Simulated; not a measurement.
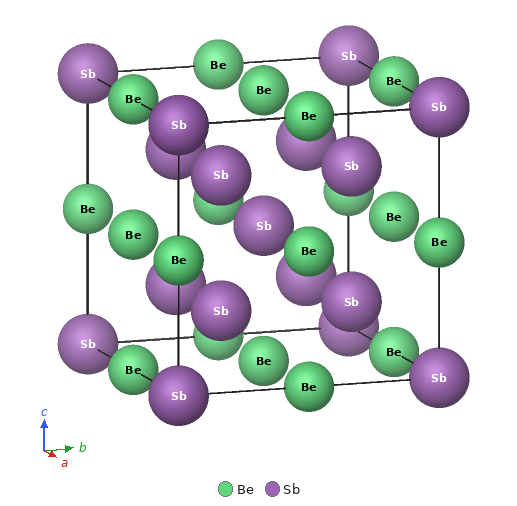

Drawn in the spheres-only manner and seen slightly off an axis. The conventional unit cell is drawn as a box. Cell: a = 6.99 Å, b = 6.99 Å, c = 6.99 Å, α = 90.00°, β = 90.00°, γ = 90.00°.

Origin of the cell: a random cell made by a generator, so it need not be a real form of the compound. Earlier steps of the study, as a rule a relaxation of our own, may have changed the cell and positions, so they can lie some per cent off the listed ones. A calculation with the program used it as input.

**What structure is drawn here?**

It has the composition Be3Sb5. Space group: Im-3m (No. 229). Lattice: body-centred cubic. Counting shared atoms by their share gives 6 Be, 10 Sb, or 16 atoms.

Results below were computed with an electronic-structure code, DFT PBE, scalar-relativistic, plane waves, PAW; the settings were a cutoff energy of 420 eV, k-points about 0.16 Å⁻¹ apart, Gaussian smearing of 0.1 eV, no spin polarisation.

**Predict the gap.**

A metal: bands cross the Fermi level.

**List the Bader charges.**

Be +0.49 e; Sb -0.36 to -0.02 e.

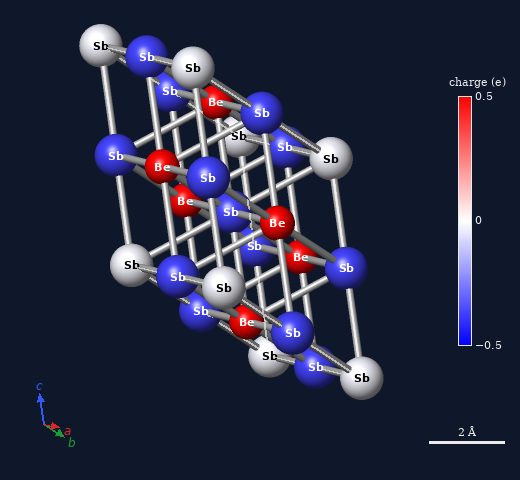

The atoms coloured by those charges. The run's cell of 8 atoms is drawn, so axes and origin can differ from the first picture.

**Does the calculation find this structure at rest?**

Yes. All forces vanish to within 0.01 eV/Å. The pressure is 0.0 GPa, close to zero.

The PBE single point behind this (8 atoms in its input) took 72 s (wall time) on one thread of Intel Xeon Platinum 8581C (Emerald Rapids), with a peak memory of 0.79 GiB. Command: `dft run input.yaml --threads 1 --pin off --max-ram 2560MiB --backend cpu --events-out ev --progress --plain --runs-dir out`. The host was shared with other jobs. The program was a development build.
